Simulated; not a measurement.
**Geometry relaxation, with input and output: EuZn₅ (part 1 of 3)**

EuZn₅ (P6/mmm, 6 atoms in the cell), computed with DFT, PBEsol, plane waves, PAW, Ueff = 8 eV on Eu f.

The structure was built on a prototype by a generator; it need not be a known phase. The run did not end well.

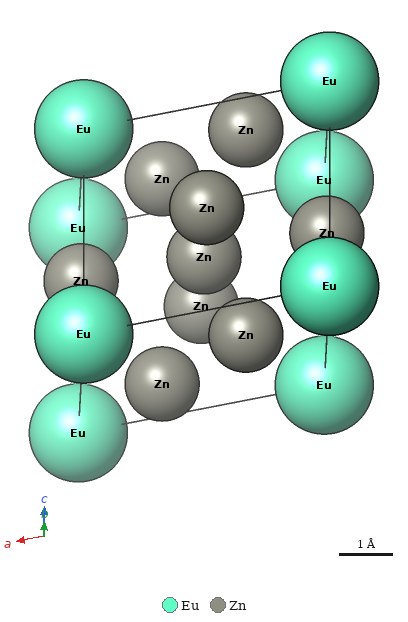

**Figure 1.** The input geometry (spheres-only view of the cell of the calculation, seen at an oblique angle). An atom can appear more than once, as a periodic image.

**What the run reported**

- outcome: stopped at the time limit
- space group (tolerance 0.01 Å): P6/mmm (191)
- final cell: a = 5.311 Å, b = 5.311 Å, c = 4.175 Å, α = 90.00°, β = 90.00°, γ = 120.00°
- hardware: 8 threads of Intel Xeon (Granite Rapids), 32 GiB of memory available, shared host
- wall time: 97 s (CPU time 12 min)
- peak memory: 2.3 GiB

**What went wrong**

Settings chosen away from the usual ones: hamiltonian.hubbard set to {"sites": [{"species": "Eu", "l": "f", "u_eff": 8.0}], "double_counting": "amf"}; hamiltonian.pseudopotentials set to {"kind": "paw", "source": "dft"}; basis.ecutwfc removed. The run was cut off by its time limit, so the output is incomplete. The program warns: a screening estimate came out negative during mixing.

**The input**
```yaml
crystal:
  lattice:
    - [5.3250832004, 2.8e-09, 0.0]
    - [-2.6625416026, 4.6116573274, 0.0]
    - [0.0, 0.0, 4.1556941788]
  atoms:
    - { symbol: Eu, position: [0.0, 0.0, 0.0], spin: 7.33 }
    - { symbol: Zn, position: [0.3333333333, 0.6666666667, 0.0] }
    - { symbol: Zn, position: [0.6666666667, 0.3333333333, 0.0] }
    - { symbol: Zn, position: [0.5, 0.0, 0.5] }
    - { symbol: Zn, position: [0.5, 0.5, 0.5] }
    - { symbol: Zn, position: [0.0, 0.5, 0.5] }
kpoints:
  mp_grid: { grid: [9, 9, 8] }
hamiltonian:
  xc: pbesol
  hubbard: { sites: [{ species: Eu, l: f, u_eff: 8.0 }], double_counting: amf }
  pseudopotentials: { kind: paw, source: dft }
scf:
  occupations: { method: gaussian, width: 0.05 }
  lower_state_search: "off"
output:
  forces: true
  eigenvalues: true
  stress: true
magnetization:
  spin_polarized: true
relax:
  adjacent_minimum: "off"
  f_tol: 0.005
  max_steps: 80
  cell: { stress_tol: 0.05 }
```

Launched with:
```bash
dft run input.yaml --threads 8 --pin off --max-ram 14336MiB --backend cpu --events-out ev --progress --plain --runs-dir out
```

**The program's output**
```
Eu: projections on atomic orbitals take those of the free atom [Kr 4d10] 4f7 5s2 5p6 5d0 6s2, of charge +0.00 (hamiltonian.pseudopotentials.projection_atoms); the dataset's partial waves leave at most 5.5e-7 of an orbital's norm unspanned inside its sphere
Zn: projections on atomic orbitals take those of the free atom [Ne] 3s2 3p6 3d10 4s2, of charge +0.00 (hamiltonian.pseudopotentials.projection_atoms); the dataset's partial waves leave at most 1.5e-7 of an orbital's norm unspanned inside its sphere
Engine: dft, x86_64-unknown-linux-gnu
Pseudopotentials: kind: paw
Pseudopotential: Eu, paw, valence charge 17, recommended cutoff 660 eV (normal), Eu.paw
Pseudopotential: Zn, paw, valence charge 20, recommended cutoff 660 eV (normal), Zn.paw
Functional definition: PBEsol
  exchange = pbesol_x
  correlation = pbesol_c
Crystal: 6 atoms, lattice volume = 102.053 Å³
Basis set: ecut = 660 eV, 3917 PW (Γ), exchange–correlation on 100×100×80 points (8 copies of the dense FFT grid, shifted against one another)
Bands: 75, of which v1, the nominal top of the filled ones, is band 59 counted from 1 (58 counted from 0)
Symmetry: 24 space group operations
Space group: P6/mmm (ITA 191), of the structure as read, at distance tolerance 4.7e-5 Å
Magnetic group: BNS 191.233 (UNI 1463), of the structure as read, at distance tolerance 4.7e-5 Å
k-points: 60 of 648
Non-local potential: Eu, projectors of the file, l = 0: 3, l = 1: 3, l = 2: 2, l = 3: 4
Non-local potential: Zn, projectors of the file, l = 0: 3, l = 1: 3, l = 2: 3, l = 3: 1
PAW form: soft (Blöchl's): semilocal exchange-correlation on the pseudo side does not see the compensation charge
PAW frozen core: Eu, as the file was generated: its core relaxes under this functional
PAW frozen core: Zn, regenerated for the run's functional, and the local potential with it (the file was generated under x = pbe(κ = 0.804, μ = 0.2195149727645171), c = pbe(β = 0.06672455060314922))
PAW one-centre angular grid: Eu, 590 points (default); XC on 64 Gauss nodes
PAW one-centre angular grid: Zn, 590 points (default); XC on 64 Gauss nodes
Initial density: superposition of atomic densities (chi_scale 0.1, normalization cell)
Starting moments: Σ|m| = 7.33 μB on 1 of 6 sites
Initial wavefunctions: pseudopotential atomic-orbital guess
Cores: held in this SCF; they relax later in the solve
Functional: x = pbesol(κ = 0.804, μ = 0.12345679012345678), c = pbesol(β = 0.046)
SCF iter   1: F=—  HF=-45901.285827 eV  |F-HF|=—  |Δ(HF+E_count)|=         —  Δρ=1.71e-1 (↑9.86e-2 ↓1.71e-1)  dr2=4.70e1  dr2_m=4.38e0  M=5.430 μB ∫|m|=5.560 μB  β_m=0.30  ethr=3.10e-3  ⟨swp⟩=6.2  Hψ=35322  notcnv=0  defer=5
preconditioner: auto → Kerker (q_TF=auto, 2.791 Å⁻¹)  [metal: Δε(μ)=0.001 eV  Ē_g=10.924 eV  σ=0.050 eV  W_gap=0.01  n_scr=32 (ndim 8)  ℏωp=31.8 eV  f_vac=0.000  D(μ)=31.78/eV (n_scr^D=728)]
spin=Collinear: Kerker preconditioning applied to the charge; magnetization (m = ρ↑ − ρ↓) channel mixes plain (no charge-response kernel on spin).
SCF iter   2: F=—  HF=-45903.541614 eV  |F-HF|=—  |Δ(HF+E_count)|=    2.26e0  Δρ=2.45e-1 (↑2.45e-1 ↓1.51e-1)  dr2=1.12e2  dr2_m=5.52e0  M=4.997 μB ∫|m|=5.074 μB  β_m=0.30  ethr=3.10e-3  ⟨swp⟩=3.5  Hψ=18061  notcnv=0  defer=966
SCF iter   3: F=—  HF=-45900.130470 eV  |F-HF|=—  |Δ(HF+E_count)|=    3.41e0  Δρ=1.75e-1 (↑1.75e-1 ↓1.41e-1)  dr2=2.10e0  dr2_m=2.31e1  M=7.256 μB ∫|m|=7.294 μB  β_m=1.00  ethr=3.10e-3  ⟨swp⟩=3.0  Hψ=17386  notcnv=0  defer=868
SCF iter   4: F=—  HF=-45899.605228 eV  |F-HF|=—  |Δ(HF+E_count)|=   5.25e-1  Δρ=1.39e-2 (↑1.39e-2 ↓8.66e-3)  dr2=3.89e-1  dr2_m=4.52e-2  M=7.038 μB ∫|m|=7.074 μB  β_m=1.00  ethr=1.80e-3  ⟨swp⟩=2.4  Hψ=16419  notcnv=0  defer=853
SCF iter   5: F=—  HF=-45900.205639 eV  |F-HF|=—  |Δ(HF+E_count)|=   6.00e-1  Δρ=6.16e-2 (↑6.16e-2 ↓4.49e-3)  dr2=2.98e0  dr2_m=8.95e-1  M=6.375 μB ∫|m|=6.462 μB  β_m=0.30  ethr=3.32e-4  ⟨swp⟩=2.5  Hψ=16084  notcnv=0  defer=850
Mixer restart at iter 5: flushing history
spin-set hold released at iteration 5 (site moments contracting): the magnetisation degrees of freedom join the quasi-Newton model from the next iteration; the mixer history was flushed
SCF iter   6: F=—  HF=-45900.714278 eV  |F-HF|=—  |Δ(HF+E_count)|=   5.09e-1  Δρ=5.50e-2 (↑5.50e-2 ↓2.95e-3)  dr2=2.12e0  dr2_m=7.24e-1  M=7.172 μB ∫|m|=7.207 μB  β_m=0.23  ethr=3.32e-4  ⟨swp⟩=3.1  Hψ=17361  notcnv=0  defer=843
SCF iter   7: F=—  HF=-45900.561481 eV  |F-HF|=—  |Δ(HF+E_count)|=   1.53e-1  Δρ=3.07e-2 (↑3.07e-2 ↓2.21e-3)  dr2=7.51e-1  dr2_m=2.23e-1  M=7.105 μB ∫|m|=7.140 μB  β_m=0.23  ethr=3.32e-4  ⟨swp⟩=2.5  Hψ=15380  notcnv=0  defer=860
SCF iter   8: F=—  HF=-45900.567820 eV  |F-HF|=—  |Δ(HF+E_count)|=   6.34e-3  Δρ=3.89e-3 (↑3.89e-3 ↓1.65e-3)  dr2=2.02e-2  dr2_m=3.05e-3  M=6.934 μB ∫|m|=6.981 μB  β_m=0.64  ethr=3.32e-4  ⟨swp⟩=2.5  Hψ=14567  notcnv=0  defer=851
SCF iter   9: F=—  HF=-45900.880248 eV  |F-HF|=—  |Δ(HF+E_count)|=   3.12e-1  Δρ=4.90e-2 (↑4.90e-2 ↓3.73e-3)  dr2=2.13e0  dr2_m=5.73e-1  M=6.444 μB ∫|m|=6.544 μB  β_m=0.68  ethr=1.73e-5  ⟨swp⟩=3.3  Hψ=19389  notcnv=0  defer=857
SCF iter  10: F=—  HF=-45900.829486 eV  |F-HF|=—  |Δ(HF+E_count)|=   5.08e-2  Δρ=1.33e-2 (↑1.33e-2 ↓9.71e-4)  dr2=9.53e-2  dr2_m=4.20e-2  M=6.963 μB ∫|m|=7.007 μB  β_m=0.64  ethr=1.73e-5  ⟨swp⟩=2.5  Hψ=16434  notcnv=0  defer=848
SCF iter  11: F=—  HF=-45900.939545 eV  |F-HF|=—  |Δ(HF+E_count)|=   1.10e-1  Δρ=7.87e-2 (↑7.87e-2 ↓3.07e-3)  dr2=2.98e0  dr2_m=1.46e0  M=6.336 μB ∫|m|=6.413 μB  β_m=0.37  ethr=1.73e-5  ⟨swp⟩=2.5  Hψ=15555  notcnv=0  defer=849  recentre
SCF iter  12: F=—  HF=-45900.851244 eV  |F-HF|=—  |Δ(HF+E_count)|=   8.83e-2  Δρ=4.70e-2 (↑4.70e-2 ↓2.34e-3)  dr2=1.22e0  dr2_m=5.24e-1  M=6.495 μB ∫|m|=6.603 μB  β_m=0.21  ethr=1.73e-5  ⟨swp⟩=2.0  Hψ=9235  notcnv=0  defer=853
SCF iter  13: F=—  HF=-45900.849694 eV  |F-HF|=—  |Δ(HF+E_count)|=   1.55e-3  Δρ=4.55e-2 (↑4.55e-2 ↓2.46e-3)  dr2=1.21e0  dr2_m=4.91e-1  M=6.504 μB ∫|m|=6.613 μB  β_m=0.04  ethr=1.73e-5  ⟨swp⟩=1.1  Hψ=8648  notcnv=0  defer=847
SCF iter  14: F=—  HF=-45900.815557 eV  |F-HF|=—  |Δ(HF+E_count)|=   3.41e-2  Δρ=1.00e-2 (↑1.00e-2 ↓8.69e-4)  dr2=5.85e-2  dr2_m=2.39e-2  M=6.814 μB ∫|m|=6.875 μB  β_m=0.18  ethr=1.73e-5  ⟨swp⟩=2.3  Hψ=13975  notcnv=0  defer=845
SCF iter  15: F=—  HF=-45900.813860 eV  |F-HF|=—  |Δ(HF+E_count)|=   1.70e-3  Δρ=3.12e-3 (↑3.12e-3 ↓5.93e-4)  dr2=9.96e-4  dr2_m=2.22e-3  M=6.898 μB ∫|m|=6.946 μB  β_m=0.59  ethr=1.73e-5  ⟨swp⟩=1.6  Hψ=9416  notcnv=0  defer=845
SCF iter  16: F=—  HF=-45900.814217 eV  |F-HF|=—  |Δ(HF+E_count)|=   3.57e-4  Δρ=3.36e-3 (↑3.36e-3 ↓2.99e-4)  dr2=1.04e-2  dr2_m=2.62e-3  M=6.948 μB ∫|m|=6.985 μB  β_m=0.59  ethr=8.52e-7  ⟨swp⟩=2.0  Hψ=13443  notcnv=0  defer=845
SCF iter  17: F=—  HF=-45900.813911 eV  |F-HF|=—  |Δ(HF+E_count)|=   3.07e-4  Δρ=1.52e-3 (↑1.52e-3 ↓1.32e-4)  dr2=1.54e-3  dr2_m=5.31e-4  M=6.929 μB ∫|m|=6.967 μB  β_m=0.80  ethr=8.52e-7  ⟨swp⟩=2.2  Hψ=12282  notcnv=0  defer=845
SCF iter  18: F=—  HF=-45900.818581 eV  |F-HF|=—  |Δ(HF+E_count)|=   4.67e-3  Δρ=9.80e-3 (↑9.80e-3 ↓6.79e-4)  dr2=4.22e-2  dr2_m=2.26e-2  M=6.824 μB ∫|m|=6.883 μB  β_m=0.90  ethr=8.52e-7  ⟨swp⟩=2.0  Hψ=13877  notcnv=0  defer=845  recentre
SCF iter  19: F=—  HF=-45900.816272 eV  |F-HF|=—  |Δ(HF+E_count)|=   2.31e-3  Δρ=5.63e-3 (↑5.63e-3 ↓2.50e-4)  dr2=1.16e-2  dr2_m=7.46e-3  M=6.863 μB ∫|m|=6.914 μB  β_m=0.72  ethr=8.52e-7  ⟨swp⟩=2.0  Hψ=14221  notcnv=0  defer=845
SCF iter  20: F=—  HF=-45900.816576 eV  |F-HF|=—  |Δ(HF+E_count)|=   3.04e-4  Δρ=5.82e-3 (↑5.82e-3 ↓2.24e-4)  dr2=1.20e-2  dr2_m=7.98e-3  M=6.859 μB ∫|m|=6.912 μB  β_m=0.86  ethr=8.52e-7  ⟨swp⟩=1.0  Hψ=8237  notcnv=0  defer=845
SCF iter  21: F=—  HF=-45900.816921 eV  |F-HF|=—  |Δ(HF+E_count)|=   3.45e-4  Δρ=6.21e-3 (↑6.21e-3 ↓2.71e-4)  dr2=1.37e-2  dr2_m=9.09e-3  M=6.854 μB ∫|m|=6.908 μB  β_m=0.36  ethr=8.52e-7  ⟨swp⟩=1.0  Hψ=8220  notcnv=0  defer=845
SCF iter  22: F=—  HF=-45900.818629 eV  |F-HF|=—  |Δ(HF+E_count)|=   1.71e-3  Δρ=8.62e-3 (↑8.62e-3 ↓3.63e-4)  dr2=2.61e-2  dr2_m=1.76e-2  M=6.831 μB ∫|m|=6.891 μB  β_m=0.28  ethr=8.52e-7  ⟨swp⟩=1.0  Hψ=8197  notcnv=0  defer=845
SCF iter  23: F=—  HF=-45900.816372 eV  |F-HF|=—  |Δ(HF+E_count)|=   2.26e-3  Δρ=4.05e-3 (↑4.05e-3 ↓3.38e-4)  dr2=3.48e-3  dr2_m=3.78e-3  M=6.876 μB ∫|m|=6.927 μB  β_m=0.80  ethr=8.52e-7  ⟨swp⟩=2.0  Hψ=14269  notcnv=0  defer=845
SCF iter  24: F=—  HF=-45900.815429 eV  |F-HF|=—  |Δ(HF+E_count)|=   9.43e-4  Δρ=4.42e-3 (↑4.42e-3 ↓2.16e-4)  dr2=1.22e-2  dr2_m=4.61e-3  M=6.870 μB ∫|m|=6.915 μB  β_m=0.40  ethr=8.52e-7  ⟨swp⟩=2.0  Hψ=12967  notcnv=0  defer=844
SCF iter  25: F=—  HF=-45900.815083 eV  |F-HF|=—  |Δ(HF+E_count)|=   3.46e-4  Δρ=2.36e-3 (↑2.36e-3 ↓1.01e-4)  dr2=4.58e-3  dr2_m=1.31e-3  M=6.885 μB ∫|m|=6.928 μB  β_m=0.95  ethr=8.52e-7  ⟨swp⟩=2.0  Hψ=11294  notcnv=0  defer=844
SCF iter  26: F=—  HF=-45900.815444 eV  |F-HF|=—  |Δ(HF+E_count)|=   3.61e-4  Δρ=2.62e-3 (↑2.62e-3 ↓1.31e-4)  dr2=4.59e-3  dr2_m=1.62e-3  M=6.878 μB ∫|m|=6.920 μB  β_m=0.96  ethr=8.52e-7  ⟨swp⟩=2.0  Hψ=13641  notcnv=0  defer=844
SCF iter  27: F=—  HF=-45900.815440 eV  |F-HF|=—  |Δ(HF+E_count)|=   4.23e-6  Δρ=1.81e-3 (↑1.81e-3 ↓9.88e-5)  dr2=3.08e-4  dr2_m=7.59e-4  M=6.903 μB ∫|m|=6.941 μB  β_m=0.67  ethr=8.52e-7  ⟨swp⟩=1.0  Hψ=8503  notcnv=0  defer=844
SCF iter  28: F=—  HF=-45900.815206 eV  |F-HF|=—  |Δ(HF+E_count)|=   2.34e-4  Δρ=9.85e-4 (↑9.85e-4 ↓1.07e-4)  dr2=8.31e-4  dr2_m=2.28e-4  M=6.899 μB ∫|m|=6.936 μB  β_m=0.49  ethr=2.64e-7  ⟨swp⟩=2.1  Hψ=11014  notcnv=0  defer=844
SCF iter  29: F=—  HF=-45900.815187 eV  |F-HF|=—  |Δ(HF+E_count)|=   1.87e-5  Δρ=5.15e-4 (↑5.15e-4 ↓3.20e-5)  dr2=1.79e-4  dr2_m=6.29e-5  M=6.906 μB ∫|m|=6.941 μB  β_m=0.61  ethr=2.64e-7  ⟨swp⟩=1.1  Hψ=8162  notcnv=0  defer=844
SCF iter  30: F=—  HF=-45900.815173 eV  |F-HF|=—  |Δ(HF+E_count)|=   1.42e-5  Δρ=8.50e-5 (↑8.50e-5 ↓7.70e-6)  dr2=2.46e-6  dr2_m=1.75e-6  M=6.910 μB ∫|m|=6.945 μB  β_m=0.81  ethr=1.53e-7  ⟨swp⟩=1.5  Hψ=8624  notcnv=0  defer=844
SCF iter  31: F=—  HF=-45900.815075 eV  |F-HF|=—  |Δ(HF+E_count)|=   9.78e-5  Δρ=5.40e-5 (↑5.40e-5 ↓4.35e-6)  dr2=1.47e-6  dr2_m=6.96e-7  M=6.910 μB ∫|m|=6.945 μB  β_m=0.89  ethr=2.10e-9  ⟨swp⟩=2.0  Hψ=13242  notcnv=0  defer=848
SCF iter  32: F=—  HF=-45900.815075 eV  |F-HF|=—  |Δ(HF+E_count)|=   1.10e-7  Δρ=2.14e-5 (↑2.14e-5 ↓3.04e-6)  dr2=1.87e-7  dr2_m=1.05e-7  M=6.910 μB ∫|m|=6.945 μB  β_m=0.94  ethr=1.26e-9  ⟨swp⟩=1.1  Hψ=8158  notcnv=0  defer=848
SCF iter  33: F=-45900.815075 eV  HF=-45900.815075 eV  |F-HF|=2.25e-8  |Δ(HF+E_count)|=   1.79e-8  Δρ=1.03e-5 (↑1.03e-5 ↓5.53e-7)  dr2=4.92e-8  dr2_m=2.45e-8  M=6.910 μB ∫|m|=6.945 μB  ethr=8.55e-11  ⟨swp⟩=6.8  Hψ=32940  notcnv=0
SCF 1, on 75 bands with the cores held, converged in 33 iterations: F = -45900.815075 eV; the next SCF comes behind
  greatest PAW one-centre occupation: 0.999 electrons in one spin orbital (limit 2), on the Zn atom at site 2 (counted from 0), in its partial waves of l = 0
Initial density: handed on by an earlier stage of this run
Starting moments: Σ|m| = 7.33 μB on 1 of 6 sites; this step starts from the density that it was given
Initial wavefunctions: those handed on with the density
iter 1 solved again at ethr=5.18e-6 eV; its pass at ethr=3.10e-3 eV (dr2=6.06e-3 eV) is discarded
```
